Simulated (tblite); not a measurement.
Run report: C$_{2}$H$_{12}$N$_{2}$OSi$_{3}$, geometry relaxation (part 1 of 2)

C$_{2}$H$_{12}$N$_{2}$OSi$_{3}$, computed with GFN2-xTB geometry optimisation, gas phase (tblite 0.8.0).

It belongs to a series of runs on one base structure; here: constitutional isomer.

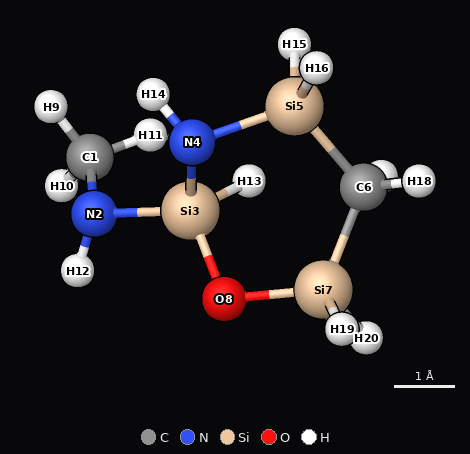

The starting structure (ball-and-stick view, seen at a tilt; atoms are numbered from 1 in the order of the input). Bond lengths as drawn: C–H 1.10 to 1.13 Å, C–N 1.45 Å, C–Si 1.84 Å, H–N 1.04 Å, H–Si 1.47 to 1.49 Å, N–Si 1.75 to 1.82 Å and O–Si 1.69 to 1.70 Å.

## Summary

| quantity | value |
| --- | --- |
| outcome | converged |
| total energy | −698.6128 eV |
| hardware | 1 CPU thread, shared host |
| wall time | 1.2 s |
| peak memory | 0.18 GiB |

## The input
```
{"job": {"kind": "relax", "xc": "GFN2-xTB", "basis": "xTB"}, "charge": 0, "multiplicity": 1}
C      3.069700     0.180600     0.175300
N      2.281700    -0.688600    -0.678700
Si     0.579500    -0.469000    -0.315000
N     -0.161400     0.748100    -1.449500
Si    -1.460200     1.472800    -0.422400
C     -2.227000     0.192000     0.654300
Si    -1.916300    -1.552800     0.172900
O     -0.374700    -1.858000    -0.484800
H      3.501400     0.989100    -0.446000
H      3.919700    -0.376400     0.616500
H      2.461400     0.612400     1.003100
H      2.609200    -1.670100    -0.567700
H      0.415800     0.041400     1.065800
H      0.539300     1.479100    -1.691600
H     -0.737600     2.438100     0.445600
H     -2.433800     2.212700    -1.238100
H     -1.826000     0.331000     1.697900
H     -3.308000     0.398800     0.716300
H     -2.969800    -2.114500    -0.686400
H     -1.967900    -2.356000     1.429600
```

The first line tells a small driver script what to run in tblite; the rest is the geometry in Å.

Launch command:
```bash
OMP_NUM_THREADS=1 python <driver script> task.json out
```

## Output
```
step      E/eV     max force
  0    -697.04377    2.537
  1    -697.42080    1.485
  2    -697.57529    0.704
  3    -697.63225    0.663
  4    -697.69535    0.602
  5    -697.74280    0.718
  6    -697.78709    0.950
  7    -697.83667    0.787
  8    -697.87133    0.401
  9    -697.90032    0.339
 10    -697.92751    0.438
 11    -697.95578    0.523
 12    -697.98974    0.496
 13    -698.02674    0.464
 14    -698.06203    0.384
 15    -698.09405    0.529
 16    -698.12450    0.559
 17    -698.14024    1.029
 18    -698.16710    0.391
 19    -698.19197    0.333
 20    -698.22751    0.431
 21    -698.25435    0.428
 22    -698.27345    0.479
 23    -698.28813    0.316
 24    -698.30543    0.335
 25    -698.31958    0.339
 26    -698.33318    0.226
 27    -698.34025    0.229
 28    -698.34821    0.210
 29    -698.35938    0.350
 30    -698.37544    0.433
 31    -698.39406    0.364
 32    -698.41253    0.307
 33    -698.42726    0.322
 34    -698.44017    0.395
 35    -698.45210    0.305
 36    -698.46342    0.257
 37    -698.47458    0.201
 38    -698.48330    0.299
 39    -698.49776    0.358
 40    -698.50557    0.496
 41    -698.51362    0.298
 42    -698.51906    0.200
 43    -698.52847    0.344
 44    -698.53322    0.195
 45    -698.53862    0.179
 46    -698.54445    0.136
 47    -698.54740    0.136
 48    -698.55246    0.130
 49    -698.55546    0.295
 50    -698.55967    0.228
 51    -698.56370    0.172
 52    -698.57009    0.119
 53    -698.57153    0.091
 54    -698.57381    0.064
 55    -698.57489    0.084
 56    -698.57649    0.071
 57    -698.57770    0.244
 58    -698.57907    0.122
 59    -698.58086    0.065
 60    -698.58195    0.076
 61    -698.58348    0.091
 62    -698.58523    0.078
 63    -698.58664    0.057
 64    -698.58764    0.061
 65    -698.58837    0.058
 66    -698.58916    0.061
 67    -698.59025    0.075
 68    -698.59158    0.078
 69    -698.59271    0.064
 70    -698.59352    0.069
 71    -698.59417    0.059
 72    -698.59531    0.057
 73    -698.59652    0.069
 74    -698.59755    0.075
 75    -698.59818    0.062
 76    -698.59868    0.049
 77    -698.59922    0.049
 78    -698.59976    0.057
 79    -698.60016    0.045
 80    -698.60047    0.038
 81    -698.60083    0.048
 82    -698.60143    0.055
 83    -698.60218    0.061
 84    -698.60287    0.051
 85    -698.60344    0.067
 86    -698.60401    0.074
 87    -698.60465    0.054
 88    -698.60528    0.058
 89    -698.60578    0.045
 90    -698.60625    0.060
 91    -698.60680    0.071
 92    -698.60750    0.069
 93    -698.60816    0.063
 94    -698.60873    0.065
 95    -698.60928    0.068
 96    -698.60997    0.055
 97    -698.61062    0.053
 98    -698.61120    0.062
 99    -698.61160    0.049
100    -698.61188    0.039
101    -698.61205    0.025
102    -698.61214    0.022
103    -698.61222    0.021
104    -698.61232    0.022
105    -698.61244    0.022
106    -698.61253    0.019
107    -698.61260    0.018
108    -698.61265    0.016
109    -698.61270    0.016
110    -698.61273    0.012
111    -698.61275    0.013
112    -698.61276    0.009
```

## Trajectory as extended XYZ (Å, eV, eV/Å), 11 of the 113 frames kept, from step=0 to step=112
```
20
Properties=species:S:1:pos:R:3:forces:R:3 step=0 energy=-697.04377
C     3.0697    0.1806    0.1753    0.7470   0.1760   0.2220
N     2.2817   -0.6886   -0.6787   -0.7830  -1.1130   0.8270
Si    0.5795   -0.4690   -0.3150   -0.3890  -0.4460  -1.7350
N    -0.1614    0.7481   -1.4495    0.6480   0.1980   2.0300
Si   -1.4602    1.4728   -0.4224    1.2800   1.0050  -1.4450
C    -2.2270    0.1920    0.6543   -0.8480   0.6630   1.6550
Si   -1.9163   -1.5528    0.1729    0.6720  -2.4160  -0.3870
O    -0.3747   -1.8580   -0.4848   -0.6900   2.1130   0.9720
H     3.5014    0.9891   -0.4460   -0.2970  -0.2140   0.3560
H     3.9197   -0.3764    0.6165   -0.4280   0.3480  -0.1610
H     2.4614    0.6124    1.0031    0.6980  -0.0830  -0.5590
H     2.6092   -1.6701   -0.5677   -0.5080   1.0970  -0.3410
H     0.4158    0.0414    1.0658    0.3150  -0.3370  -0.0620
H     0.5393    1.4791   -1.6916   -0.8400  -0.8930  -0.0170
H    -0.7376    2.4381    0.4456   -0.2260   0.0670  -0.0140
H    -2.4338    2.2127   -1.2381    0.1670  -0.1960  -0.0840
H    -1.8260    0.3310    1.6979   -0.4890  -0.0740  -0.8910
H    -3.3080    0.3988    0.7163    0.3750  -0.2150   0.1130
H    -2.9698   -2.1145   -0.6864    0.3980   0.1870  -0.1920
H    -1.9679   -2.3560    1.4296    0.1970   0.1310  -0.2880
20
Properties=species:S:1:pos:R:3:forces:R:3 step=11 energy=-697.95578
C     3.1253    0.1543    0.1544    0.0220  -0.0640  -0.1330
N     2.2276   -0.7288   -0.5763    0.0220   0.0790   0.1440
Si    0.5706   -0.4532   -0.2488    0.1910   0.0520   0.4840
N    -0.1052    0.8229   -1.1932    0.0080  -0.0290   0.1670
Si   -1.4557    1.5681   -0.3976   -0.2000  -0.2080   0.1750
C    -2.3292    0.2179    0.6690    0.1150  -0.0550  -0.1200
Si   -1.9859   -1.6201    0.2156    0.0870   0.4390  -0.0930
O    -0.4785   -1.6835   -0.4109    0.2210   0.0300   0.1030
H     3.4895    0.9354   -0.5160    0.0760  -0.0340  -0.0630
H     3.9782   -0.3784    0.5729   -0.0290  -0.0590  -0.1230
H     2.6117    0.6581    0.9801    0.0610  -0.1270  -0.1450
H     2.5734   -1.6661   -0.6884   -0.0200   0.1220   0.0030
H     0.5690   -0.0872    1.2080   -0.1060  -0.0930  -0.3110
H     0.4606    1.3564   -1.8338   -0.0820  -0.0840   0.1320
H    -0.8718    2.6066    0.4922   -0.2650  -0.0310  -0.0680
H    -2.3438    2.1488   -1.4077    0.0530  -0.0200  -0.0350
H    -1.9041    0.3481    1.6705   -0.2560   0.0030  -0.0550
H    -3.4060    0.4008    0.7467    0.2530   0.0450   0.0170
H    -2.8311   -2.1275   -0.8606   -0.0050  -0.0210   0.0540
H    -1.8999   -2.4619    1.4208   -0.1460   0.0550  -0.1320
20
Properties=species:S:1:pos:R:3:forces:R:3 step=22 energy=-698.27345
C     3.2923    0.0940    0.0197    0.0530   0.0370   0.0060
N     2.2379   -0.7549   -0.4680   -0.1380   0.1180   0.0390
Si    0.6618   -0.3979    0.0547   -0.1570   0.0520   0.0900
N     0.0155    1.0028   -0.7361   -0.0910  -0.0070   0.3390
Si   -1.5617    1.6146   -0.3519   -0.0250  -0.2610   0.1890
C    -2.4339    0.2448    0.6707   -0.0010  -0.0140  -0.0990
Si   -1.9729   -1.5423    0.1459   -0.0070   0.1870   0.0480
O    -0.3830   -1.6143   -0.2117   -0.0510  -0.0400  -0.0810
H     3.6239    0.8162   -0.7303    0.0960  -0.1380  -0.2290
H     4.1436   -0.4921    0.3631    0.0560   0.0270  -0.0200
H     2.9193    0.6914    0.8480   -0.0060  -0.1040   0.0890
H     2.5234   -1.6236   -0.8799    0.0110   0.0580   0.0130
H     0.6249   -0.1642    1.4946    0.1010   0.1370   0.1050
H     0.2733    1.0855   -1.6959    0.2410   0.1820  -0.3720
H    -1.4224    2.8088    0.5062    0.0300  -0.0410  -0.0860
H    -2.1993    1.9852   -1.6294   -0.0220  -0.1020   0.1440
H    -2.1110    0.3716    1.7174   -0.1660  -0.0510  -0.3640
H    -3.5146    0.4119    0.6536    0.1600  -0.1260   0.0570
H    -2.6417   -2.0651   -1.0480    0.0410   0.1480   0.0240
H    -2.0808   -2.4617    1.2740   -0.1250  -0.0620   0.1050
20
Properties=species:S:1:pos:R:3:forces:R:3 step=34 energy=-698.44017
C     3.3948    0.0421   -0.0775    0.0140  -0.0050  -0.0060
N     2.2214   -0.7355   -0.3449   -0.1230   0.0630   0.1130
Si    0.6929   -0.2933    0.2472   -0.1210  -0.1420  -0.1030
N     0.0141    1.0454   -0.6092    0.1670   0.1710  -0.2080
Si   -1.6189    1.5514   -0.3331   -0.0100   0.2030  -0.0880
C    -2.5123    0.2009    0.6390   -0.0320  -0.0870  -0.0780
Si   -1.9594   -1.5319    0.1289   -0.1210  -0.2310   0.0850
O    -0.3398   -1.5347   -0.0053   -0.0560  -0.1370   0.0860
H     3.7082    0.6317   -0.9444    0.0650  -0.0600  -0.0990
H     4.2118   -0.6113    0.2295    0.1320   0.0720   0.0120
H     3.1787    0.7431    0.7231   -0.0120  -0.0420   0.0570
H     2.3730   -1.5278   -0.9365   -0.0070  -0.1180  -0.0870
H     0.7341   -0.0290    1.6855    0.0300   0.0680  -0.0620
H     0.4437    1.2789   -1.4976   -0.1490   0.0540   0.3620
H    -1.5715    2.8007    0.4577   -0.0250  -0.0710  -0.0970
H    -2.2492    1.7530   -1.6479    0.0240   0.0370   0.0490
H    -2.2979    0.3171    1.6953    0.0440   0.0880   0.1640
H    -3.5867    0.2865    0.5360   -0.1650   0.1000  -0.0180
H    -2.5461   -1.9073   -1.1706    0.2190  -0.0040   0.1610
H    -2.2962   -2.4693    1.2215    0.1260   0.0420  -0.2440
20
Properties=species:S:1:pos:R:3:forces:R:3 step=45 energy=-698.53862
C     3.4494   -0.0302   -0.1539   -0.0890  -0.0010  -0.0320
N     2.2223   -0.7763   -0.2515    0.0150  -0.0990  -0.0790
Si    0.7119   -0.2506    0.3390   -0.0180  -0.0320   0.0760
N    -0.0182    1.0672   -0.5123   -0.0200   0.0580  -0.0680
Si   -1.6772    1.5362   -0.3424    0.0280   0.0090   0.0370
C    -2.6023    0.1949    0.6262    0.0260  -0.1270   0.0480
Si   -1.9596   -1.5330    0.1545    0.0910  -0.0340  -0.0030
O    -0.3301   -1.4986    0.2230   -0.1270   0.0240   0.0290
H     3.7115    0.4511   -1.1033    0.0160   0.0170   0.0220
H     4.2796   -0.6806    0.1414   -0.0700   0.0100  -0.0240
H     3.3324    0.7444    0.5998   -0.0220  -0.0350  -0.0070
H     2.2509   -1.4825   -0.9706    0.0030   0.0050   0.0800
H     0.8384    0.0855    1.7585    0.0410   0.0020  -0.0360
H     0.5160    1.5431   -1.2204    0.0100   0.0120   0.1160
H    -1.7064    2.8230    0.3731   -0.0500   0.0250  -0.0180
H    -2.2527    1.6563   -1.6851   -0.0150   0.0600  -0.0920
H    -2.4383    0.3465    1.6946    0.0130  -0.0080  -0.0580
H    -3.6763    0.2925    0.4681    0.0840  -0.0640  -0.0180
H    -2.3112   -1.8770   -1.2318    0.0220   0.0270   0.0960
H    -2.3454   -2.6012    1.0901    0.0620   0.1530  -0.0680
20
Properties=species:S:1:pos:R:3:forces:R:3 step=56 energy=-698.57649
C     3.4272   -0.0814   -0.2143   -0.0210   0.0120  -0.0110
N     2.1875   -0.8080   -0.2576    0.0230   0.0390  -0.0070
Si    0.7225   -0.2179    0.3865    0.0510   0.0100  -0.0370
N    -0.0411    1.0825   -0.4750    0.0120   0.0060   0.0540
Si   -1.7122    1.5385   -0.3715   -0.0110   0.0000  -0.0180
C    -2.6053    0.1735    0.5956   -0.0330  -0.0090  -0.0300
Si   -1.9136   -1.5351    0.1621    0.0070   0.0110   0.0130
O    -0.3059   -1.4731    0.3729   -0.0090   0.0120  -0.0420
H     3.6738    0.3801   -1.1787   -0.0040  -0.0030   0.0440
H     4.2555   -0.7367    0.0755   -0.0580   0.0120  -0.0390
H     3.3370    0.7061    0.5305    0.0200  -0.0140  -0.0310
H     2.1855   -1.5487   -0.9394   -0.0240  -0.0030   0.0320
H     0.9477    0.1656    1.7782    0.0180  -0.0190   0.0650
H     0.5706    1.7466   -0.9184   -0.0090   0.0130  -0.0100
H    -1.8392    2.8456    0.3034    0.0220  -0.0430   0.0100
H    -2.2429    1.6714   -1.7395    0.0430  -0.0400   0.0120
H    -2.4754    0.3501    1.6627    0.0250  -0.0090   0.0030
H    -3.6746    0.2157    0.4080   -0.0410   0.0320  -0.0220
H    -2.1694   -1.8546   -1.2442   -0.0080  -0.0270  -0.0070
H    -2.3328   -2.6097    1.0600   -0.0010   0.0190   0.0210
```

Hardware: one thread of Arm Neoverse V1. The machine was shared with other jobs.
